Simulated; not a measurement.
**C₄H₃FOS (SMILES Oc1cscc1F): density, localisation and related maps**

The calculation's input:

```
basis:
  gaussian: {orbitals: def2-SVPD}
crystal:
  periodic: [false, false, false]
  atoms:
    - {symbol: C, position_ang: [1.019086, 0.724648, -0.580570]}
    - {symbol: C, position_ang: [2.328434, 0.979567, -0.944444]}
    - {symbol: C, position_ang: [2.176062, -0.269934, 1.231473]}
    - {symbol: C, position_ang: [0.955273, 0.010734, 0.664106]}
    - {symbol: F, position_ang: [-0.249479, -0.324080, 1.174246]}
    - {symbol: O, position_ang: [-0.081020, 1.088394, -1.285687]}
    - {symbol: S, position_ang: [3.446344, 0.349121, 0.228431]}
    - {symbol: H, position_ang: [-0.858926, 0.773918, -0.784215]}
    - {symbol: H, position_ang: [2.684436, 1.503016, -1.837908]}
    - {symbol: H, position_ang: [2.383663, -0.798071, 2.167928]}
hamiltonian: {xc: pbe0}
output: {forces: true, orbitals: {seedname: orbitals}}
```

Command:

```sh
dft run input.yaml --threads 2 --pin off --max-ram 5220MiB --events-out events.jsonl --progress --plain --runs-dir runs
```

Geometry: PBE-D3(BJ)/def2-SVP.

Computed with isolated molecule in a Gaussian basis; Kohn-Sham density functional theory, functional PBE0.

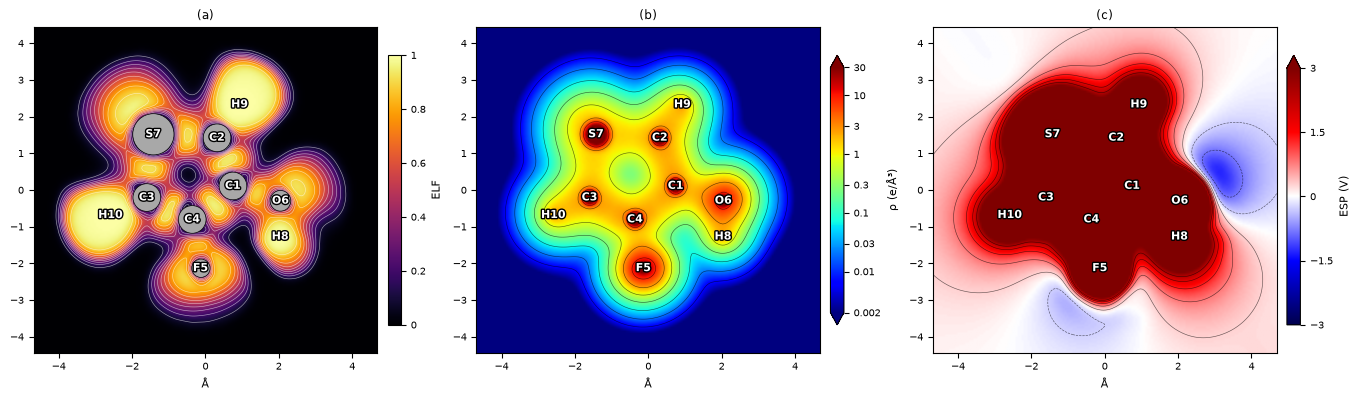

Figure 1. (a) electron localisation function; (b) electron density; (c) electrostatic potential on the molecular plane. Grey discs cover the atomic cores in the ELF map.

**Read the bonding off the picture.**

The plane passes through C, F, O, S and H nuclei.
C–F (1.35 Å): ρ is about 2.2 e/Å³ halfway, with its minimum of 1.7 e/Å³ about 0.5 Å from C; the ELF peaks at about 0.85 between the atoms, as expected for a shared but strongly polarised pair.
C–O (1.36 Å): ρ at the midpoint is about 2.3 e/Å³, with its minimum of 2 e/Å³ about 0.5 Å from C; the ELF peaks at about 0.90 between the atoms: a shared but strongly polarised pair.
C–C (1.38 Å): ρ at the midpoint is about 2.1 e/Å³; the ELF peaks at about 0.95 between the atoms (localised, covalent bonding).
C–S (1.73 Å): the density is about 1.4 e/Å³ at the midpoint; the ELF peaks at about 0.90 between the atoms; a covalent bond.
O–H (0.98 Å): the density is about 3.6 e/Å³ at the midpoint; the ELF climbs to about 1 towards the hydrogen, as it does in any bond to H (an ordinary covalent bond to hydrogen).
The ELF also peaks beside F5, O6 and S7, away from the bonds: lone-pair regions.
In this plane, outside the dense part of the molecule, the potential is most negative (−1.3 V) near O6.

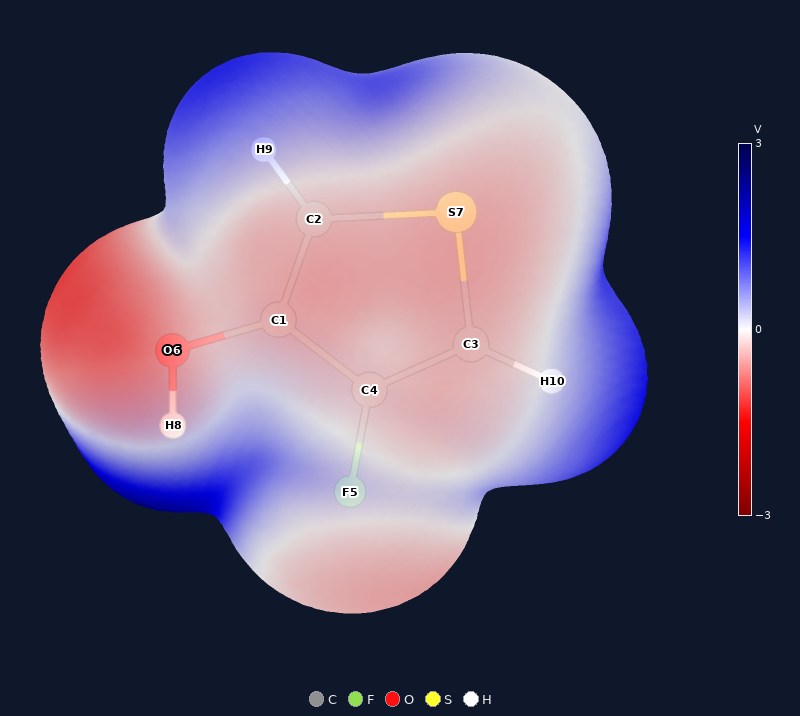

Figure 2. The electrostatic potential painted on the density surface at 0.002 e/bohr³, seen at a tilt; the colour scale runs from red (negative) to blue (positive).

**Which sites attract a positive test charge, and which a negative one?**

A positive charge is drawn to the negative regions and a negative charge to the positive ones. The most negative region (about −1.1 V) lies over O6, the most positive (about +2.6 V) over H8. O6 is a likely acceptor of a hydrogen bond.

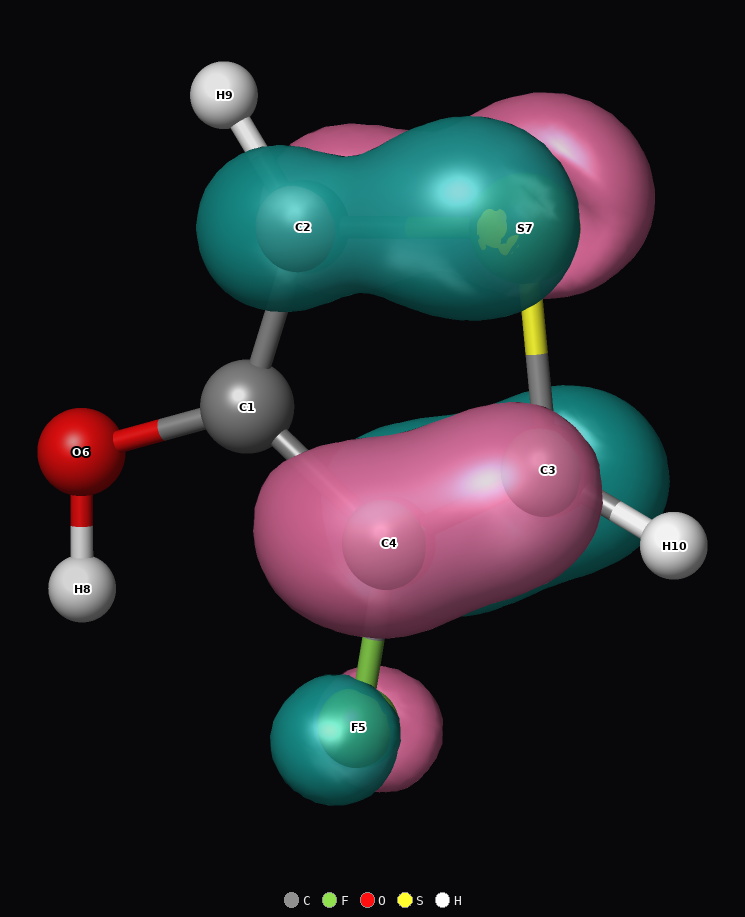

Figure 3. The HOMO−1 at ±0.15 Å⁻³ᐟ² (teal and pink are the two phases), seen at a tilt.

**What is the character of this orbital?**

It lies mainly on S7 (about 25 %), C4 (about 25 %), C3 (about 20 %), C2 (about 15 %) and F5 (about 10 %); it changes sign across the molecular plane (π type); π-bonding across C2–S7 and C3–C4; π-antibonding (a node) across C3–S7 and C4–F5. Its energy is −7.19 eV.

Run time: the run behind this (10 atoms in its input) took 3.6 s of wall time on 2 threads of Intel Xeon 6975P-C (Granite Rapids). The host was shared, so the time is rough. The program was a development build.
